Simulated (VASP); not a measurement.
**Ge in VASP: how settings move the PBE single point**

The PBE single point of Ge (diamond), under +4.0 % strain along z alone is repeated with altered inputs. Which of them can be trusted?

Code: VASP 6.6.1. PAW datasets, plane waves. The values are computed, spin-unpolarised, and not measurements.

## 1. The system as given

The cell comes from an earlier relaxation with r2SCAN in another program, then strained, with the atoms relaxed again.

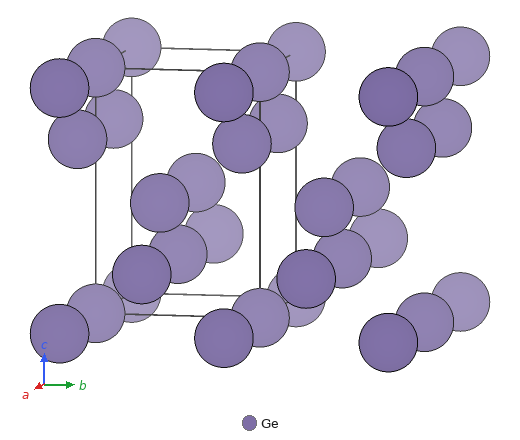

The structure, slightly off an axis: germanium purple. 2×2×1 conventional cells are drawn.

Structure file:

```xyz
2
Lattice="0.0000 2.8369 2.9503 2.8369 0.0000 2.9503 2.8369 2.8369 0.0000" Properties=species:S:1:pos:R:3 pbc="T T T"
Ge    0.0000    0.0000    0.0000
Ge    1.4184    1.4184    1.4752
```

## 2. Reference

Input file INCAR:

```
ENCUT = 520.000000
SIGMA = 0.020000
EDIFF = 1.00e-07
GGA = PE
PREC = Accurate
IBRION = -1
ISIF = 2
ISMEAR = -1
NBANDS = 21
NELM = 120
NSW = 0
LASPH = .TRUE.
LCHARG = .TRUE.
LELF = .TRUE.
LWAVE = .FALSE.
LREAL = .FALSE.
```

Input file KPOINTS:

```
KPOINTS created by Atomic Simulation Environment
0
Gamma
8 8 8
0 0 0
```

Input file POSCAR:

```
Ge
 1.0000000000000000
     0.0000000000000000    2.8368735120999999    2.9503484526000001
     2.8368735120999999    0.0000000000000000    2.9503484526000001
     2.8368735120999999    2.8368735120999999    0.0000000000000000
 Ge
   2
Cartesian
  0.0000000000000000  0.0000000000000000  0.0000000000000000
  1.4184367560500000  1.4184367560500000  1.4751742263000001
```

A file KPOINTS_OPT adds named points for the levels; it doesn't enter the self-consistent loop.

Potentials: the recommended PBE PAW datasets, 28 valence electrons.

The run is started by

```console
> mpirun -np 1 vasp_std
```

The closing lines of the self-consistent loop in OSZICAR:

```text
DAV:  10    -0.901532510169E+01   -0.30040E-04   -0.51771E-05  3030   0.720E-02    0.561E-03
DAV:  11    -0.901532731514E+01   -0.22134E-05   -0.74815E-06  3195   0.460E-02    0.165E-03
DAV:  12    -0.901532725647E+01    0.58666E-07   -0.55225E-07  3072   0.146E-02
   1 F= -.90153273E+01 E0= -.90152360E+01  d E =-.182471E-03
```

It took 52 s on 1 MPI rank of Intel Xeon Platinum 8488C, shared host; peak memory 0.22 GiB.

Values of the reference: energy (σ→0) -9.0152 eV, pressure 0.36 GPa, gap on the mesh -0.09 eV.

## 3. Variant 1

Edit INCAR of step 2 so:

```diff
@@ -12,5 +12,5 @@
 LASPH = .TRUE.
-LCHARG = .TRUE.
-LELF = .TRUE.
+LCHARG = .FALSE.
 LWAVE = .FALSE.
 LREAL = .FALSE.
+AMIX = 0.6
```

KPOINTS is that of step 2.

POSCAR is that of step 2.

The run is started by

```console
> mpirun -np 1 vasp_std
```

Printed to the terminal (iteration lines stand in OSZICAR):

```text
POSCAR found type information on POSCAR Ge
 POSCAR found :  1 types and       2 ions
 LDA part: xc-table for (Slater+PW92), standard interpolation
 POSCAR, INCAR and KPOINTS ok, starting setup
 FFT: planning ... GRIDC
 FFT: planning ... GRID_SOFT
 FFT: planning ... GRID
 WAVECAR not read
 entering main loop
```

OSZICAR:

```text
N       E                     dE             d eps       ncg     rms          rms(c)
DAV:   1     0.187984549136E+03    0.18798E+03   -0.14771E+04  2751   0.360E+03
DAV:   2     0.184166962228E+02   -0.16957E+03   -0.16436E+03  2498   0.614E+02
DAV:   3    -0.817455426553E+01   -0.26591E+02   -0.26410E+02  2843   0.143E+02
DAV:   4    -0.907364815206E+01   -0.89909E+00   -0.89862E+00  2798   0.306E+01
DAV:   5    -0.908887191040E+01   -0.15224E-01   -0.15223E-01  2843   0.438E+00    0.300E+00
DAV:   6    -0.902254907282E+01    0.66323E-01   -0.41491E-02  3297   0.234E+00    0.130E+00
DAV:   7    -0.901421796363E+01    0.83311E-02   -0.24140E-02  3165   0.102E+00    0.152E-01
DAV:   8    -0.901522633449E+01   -0.10084E-02   -0.20003E-03  2791   0.428E-01    0.440E-02
DAV:   9    -0.901532642241E+01   -0.10009E-03   -0.12797E-04  2773   0.783E-02    0.522E-03
DAV:  10    -0.901532714436E+01   -0.72194E-06   -0.29042E-06  2823   0.145E-02    0.151E-03
DAV:  11    -0.901532724487E+01   -0.10052E-06   -0.47105E-07  2301   0.484E-03    0.333E-04
DAV:  12    -0.901532720693E+01    0.37944E-07   -0.14889E-08  1880   0.106E-03
   1 F= -.90153272E+01 E0= -.90152360E+01  d E =-.182476E-03
```

Parts of OUTCAR:

```text
k-points           NKPTS =     59   k-points in BZ     NKDIM =     59   number of bands    NBANDS=     21

   NELECT =      28.0000    total number of electrons

   dimension x,y,z NGX =    30 NGY =   30 NGZ =   30
   dimension x,y,z NGXF=    60 NGYF=   60 NGZF=   60

  energy-cutoff  :      520.00
  volume of cell :       47.49
      direct lattice vectors                 reciprocal lattice vectors
     0.000000000  2.836873512  2.950348453    -0.176250368  0.176250368  0.169471508
     2.836873512  0.000000000  2.950348453     0.176250368 -0.176250368  0.169471508
     2.836873512  2.836873512  0.000000000     0.176250368  0.176250368 -0.169471508

 k-points in reciprocal lattice and weights: KPOINTS created by Atomic Simulation Env
   0.00000000  0.00000000  0.00000000       0.002
   0.12500000 -0.00000000  0.00000000       0.016
   0.25000000 -0.00000000  0.00000000       0.016
   0.37500000  0.00000000  0.00000000       0.016
   0.50000000 -0.00000000  0.00000000       0.008
   0.12500000  0.12500000  0.00000000       0.004
   0.25000000  0.12500000  0.00000000       0.016
   0.37500000  0.12500000  0.00000000       0.016
[... 51 more k-points ...]

 E-fermi :   4.5371

 k-point     1 :       0.0000    0.0000    0.0000
  band No.  band energies     occupation
      1     -20.2133      2.00000
      2     -20.2133      2.00000
      3     -20.2060      2.00000
      4     -20.1792      2.00000
      5     -20.1775      2.00000
      6     -20.0030      2.00000
      7     -19.9888      2.00000
      8     -19.9880      2.00000
      9     -19.9880      2.00000
     10     -19.9784      2.00000
     11      -7.8735      2.00000
     12       4.1337      2.00000
     13       4.3381      1.99990
     14       4.6446      0.00919
     15       4.6446      0.00919
     16       7.0180      0.00000
     17       7.0180      0.00000
     18       7.2074      0.00000
     19      10.8578      0.00000
     20      13.4808      0.00000
     21      14.2814      0.00000

 k-point     2 :       0.1250   -0.0000    0.0000
  band No.  band energies     occupation
      1     -20.2205      2.00000
      2     -20.2160      2.00000
      3     -20.2083      2.00000
      4     -20.1686      2.00000
      5     -20.1681      2.00000
      6     -20.0089      2.00000
      7     -20.0053      2.00000
      8     -19.9919      2.00000
      9     -19.9732      2.00000
     10     -19.9727      2.00000
     11      -7.6918      2.00000
     12       2.1039      2.00000
     13       4.1179      2.00000
     14       4.3412      1.99989
     15       5.3695      0.00000
     16       7.4535      0.00000
     17       7.5009      0.00000
     18       7.9421      0.00000
     19      11.7481      0.00000
     20      12.7517      0.00000
     21      13.3184      0.00000

[... the tables of k-points 3 to 59 left out ...]

  Total        0.3818773      0.3818773     -0.4495046      0.0000000     -0.0000000      0.0000000
  in kB       12.8840131     12.8840131    -15.1656641      0.0000000     -0.0000000      0.0000000
  external PRESSURE =       3.5341207 kB  Pullay stress =       0.0000000 kB

 POSITION                                       TOTAL-FORCE (eV/Angst)
 -----------------------------------------------------------------------------------
      0.00000      0.00000      0.00000         0.000000      0.000000     -0.000000
      1.41844      1.41844      1.47517        -0.000000     -0.000000      0.000000
 -----------------------------------------------------------------------------------
    total drift:                                0.000000      0.000000      0.000000

  FREE ENERGIE OF THE ION-ELECTRON SYSTEM (eV)
  ---------------------------------------------------
  free  energy   TOTEN  =        -9.0153272069 eV

  energy  without entropy=       -9.0151447314  energy(sigma->0) =       -9.01523597
```

It took 38 s on 1 MPI rank of Intel Xeon Platinum 8488C, shared host; peak memory 0.19 GiB.

Changed: AMIX = 0.6. VASP runs to the end. Against the reference the energy moves by less than 0.1 meV/atom. These tags change the road and not the goal, and the results agree.

## 4. Variant 2

Input file INCAR:

```
ENCUT = 520.000000
SIGMA = 0.020000
EDIFF = 1.00e-07
PREC = Accurate
IBRION = -1
ISIF = 2
ISMEAR = -1
NBANDS = 21
NELM = 120
NSW = 0
LASPH = .TRUE.
LCHARG = .FALSE.
LWAVE = .FALSE.
LREAL = .FALSE.
METAGGA = MBJ
```

KPOINTS is that of step 2.

POSCAR is that of step 2.

The run is started by

```console
> mpirun -np 1 vasp_std
```

Standard output, without the iteration lines:

```text
POSCAR found type information on POSCAR Ge
 POSCAR found :  1 types and       2 ions
 -----------------------------------------------------------------------------
|                                                                             |
|                                                                             |
|     You enforced a specific xc type in the INCAR file but a different       |
|     I HOPE YOU KNOW WHAT YOU ARE DOING!                                     |
|                                                                             |
 -----------------------------------------------------------------------------

 LDA part: xc-table for (None), standard interpolation
 POSCAR, INCAR and KPOINTS ok, starting setup
 FFT: planning ... GRIDC
 FFT: planning ... GRID_SOFT
 FFT: planning ... GRID
 WAVECAR not read
 entering main loop
```

OSZICAR, shortened:

```text
N       E                     dE             d eps       ncg     rms          rms(c)
DAV:   1     0.411052077163E+03    0.41105E+03   -0.14440E+04  2764   0.351E+03
DAV:   2     0.245101713575E+03   -0.16595E+03   -0.16062E+03  2498   0.600E+02
DAV:   3     0.219702406337E+03   -0.25399E+02   -0.25213E+02  2833   0.139E+02
DAV:   4     0.218889710756E+03   -0.81270E+00   -0.81232E+00  2858   0.290E+01
DAV:   5     0.218873899062E+03   -0.15812E-01   -0.15811E-01  2855   0.431E+00    0.379E+00
DAV:   6     0.219623637752E+03    0.74974E+00   -0.38501E+00  3410   0.257E+01    0.182E+00
DAV:   7     0.219415178867E+03   -0.20846E+00   -0.39887E-01  3270   0.919E+00    0.119E+00
DAV:   8     0.219127475476E+03   -0.28770E+00   -0.31673E-01  3365   0.668E+00    0.398E-01
DAV:   9     0.219195397260E+03    0.67922E-01   -0.73936E-02  3290   0.364E+00    0.317E-01
DAV:  10     0.219393739994E+03    0.19834E+00   -0.68690E-03  2778   0.110E+00    0.143E-01
[... 18 lines left out ...]
DAV:  29     0.219636467456E+03    0.14418E-04   -0.57361E-10  1329   0.178E-04    0.307E-05
DAV:  30     0.219636475656E+03    0.81995E-05   -0.92588E-11  1329   0.909E-05    0.213E-05
DAV:  31     0.219636489787E+03    0.14131E-04   -0.72534E-11  1329   0.494E-05    0.182E-06
DAV:  32     0.219636488741E+03   -0.10457E-05   -0.29468E-11  1324   0.368E-05    0.516E-06
DAV:  33     0.219636490924E+03    0.21828E-05   -0.52442E-12  1324   0.156E-05    0.266E-06
DAV:  34     0.219636492395E+03    0.14716E-05   -0.65034E-12  1324   0.129E-05    0.137E-06
DAV:  35     0.219636492910E+03    0.51464E-06    0.14718E-13  1324   0.636E-06    0.901E-07
DAV:  36     0.219636493196E+03    0.28651E-06   -0.87855E-13  1324   0.689E-06    0.514E-07
DAV:  37     0.219636493806E+03    0.60984E-06   -0.21516E-13  1324   0.300E-06    0.289E-07
DAV:  38     0.219636493750E+03   -0.56145E-07   -0.92814E-13  1324   0.166E-06
   1 F= 0.21963649E+03 E0= 0.21963650E+03  d E =-.949740E-05
```

From OUTCAR:

```text
k-points           NKPTS =     59   k-points in BZ     NKDIM =     59   number of bands    NBANDS=     21

   NELECT =      28.0000    total number of electrons

   dimension x,y,z NGX =    30 NGY =   30 NGZ =   30
   dimension x,y,z NGXF=    60 NGYF=   60 NGZF=   60

  energy-cutoff  :      520.00
  volume of cell :       47.49
      direct lattice vectors                 reciprocal lattice vectors
     0.000000000  2.836873512  2.950348453    -0.176250368  0.176250368  0.169471508
     2.836873512  0.000000000  2.950348453     0.176250368 -0.176250368  0.169471508
     2.836873512  2.836873512  0.000000000     0.176250368  0.176250368 -0.169471508

 k-points in reciprocal lattice and weights: KPOINTS created by Atomic Simulation Env
   0.00000000  0.00000000  0.00000000       0.002
   0.12500000 -0.00000000  0.00000000       0.016
   0.25000000 -0.00000000  0.00000000       0.016
   0.37500000  0.00000000  0.00000000       0.016
   0.50000000 -0.00000000  0.00000000       0.008
   0.12500000  0.12500000  0.00000000       0.004
   0.25000000  0.12500000  0.00000000       0.016
   0.37500000  0.12500000  0.00000000       0.016
[... 51 more k-points ...]

 E-fermi :   4.7643

 k-point     1 :       0.0000    0.0000    0.0000
  band No.  band energies     occupation
      1     -20.4954      2.00000
      2     -20.4953      2.00000
      3     -20.4857      2.00000
      4     -20.4322      2.00000
      5     -20.4310      2.00000
      6     -20.2820      2.00000
      7     -20.2696      2.00000
      8     -20.2695      2.00000
      9     -20.2496      2.00000
     10     -20.2395      2.00000
     11      -7.6963      2.00000
     12       4.3307      2.00000
     13       4.6578      1.99029
     14       4.6600      1.98918
     15       4.8557      0.02053
     16       7.3027      0.00000
     17       7.3059      0.00000
     18       7.4844      0.00000
     19      11.5633      0.00000
     20      13.4829      0.00000
     21      14.2627      0.00000

 k-point     2 :       0.1250   -0.0000    0.0000
  band No.  band energies     occupation
      1     -20.5005      2.00000
      2     -20.4959      2.00000
      3     -20.4877      2.00000
      4     -20.4240      2.00000
      5     -20.4236      2.00000
      6     -20.2848      2.00000
      7     -20.2759      2.00000
      8     -20.2721      2.00000
      9     -20.2444      2.00000
     10     -20.2390      2.00000
     11      -7.5140      2.00000
     12       2.3822      2.00000
     13       4.1398      2.00000
     14       4.3767      2.00000
     15       5.8577      0.00000
     16       7.7269      0.00000
     17       7.7778      0.00000
     18       8.2553      0.00000
     19      12.3938      0.00000
     20      12.8835      0.00000
     21      13.4384      0.00000

[... the tables of k-points 3 to 59 left out ...]

  Total     -209.5227889   -209.5227889   -210.9693367      0.0000000      0.0000000      0.0000000
  in kB    -7069.0100109  -7069.0100109  -7117.8145384      0.0000000      0.0000000      0.0000000
  external PRESSURE =   -7085.2781867 kB  Pullay stress =       0.0000000 kB

 POSITION                                       TOTAL-FORCE (eV/Angst)
 -----------------------------------------------------------------------------------
      0.00000      0.00000      0.00000        -0.000000     -0.000000      0.000000
      1.41844      1.41844      1.47517         0.000000      0.000000     -0.000000
 -----------------------------------------------------------------------------------
    total drift:                                0.000000      0.000000      0.000000

  FREE ENERGIE OF THE ION-ELECTRON SYSTEM (eV)
  ---------------------------------------------------
  free  energy   TOTEN  =       219.6364937501 eV

  energy  without entropy=      219.6365032475  energy(sigma->0) =      219.63649850
```

Run time: 2.4 min. Hardware: 1 MPI rank of Intel Xeon Platinum 8488C, shared host; peak memory 0.2 GiB.

Changed: METAGGA = MBJ. The run ends normally. Its total energy is on another scale than the reference's; the gap on the mesh goes from -0.09 to 0.20 eV. The functional is now the modified Becke-Johnson potential, on datasets made with PBE. It is a potential without an energy, so only its levels mean something.

(Continued in part 2 of 2.)
